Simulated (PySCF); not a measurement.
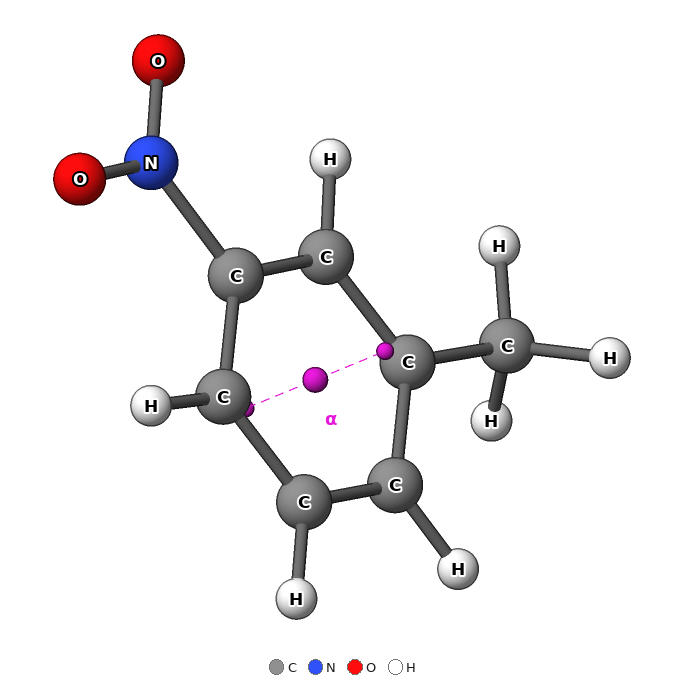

The small points mark where nucleus-independent chemical shifts (NICS) were computed: at the centre of each lettered ring and 1 Å above and below it. Computed geometry: PBE0-D3(BJ)/def2-SVP optimisation. No frequency run is at hand to confirm it as a minimum. Properties computed with GIAO PBE0/pcSseg-1 NMR shielding, non-relativistic, gas phase (PySCF 2.14.0).

Give NICS(0), NICS(1) and the out-of-plane component NICS(1)zz for each ring (means of the two sides).

```
ring  members  NICS(0)  NICS(1)  NICS(1)zz
   α       C6     −9.4    −11.3      −27.1
```

Values in ppm.

> What do the values say about the ring currents?

Ring α: diatropic, as in an aromatic ring. NICS is one index among several.

Cost: the PBE0/pcSseg-1 NMR shielding run behind this (17 atoms in its input) took 26 s on one thread of Arm Neoverse V2, with a peak memory of 1.3 GiB. The host was shared, so the time is rough.
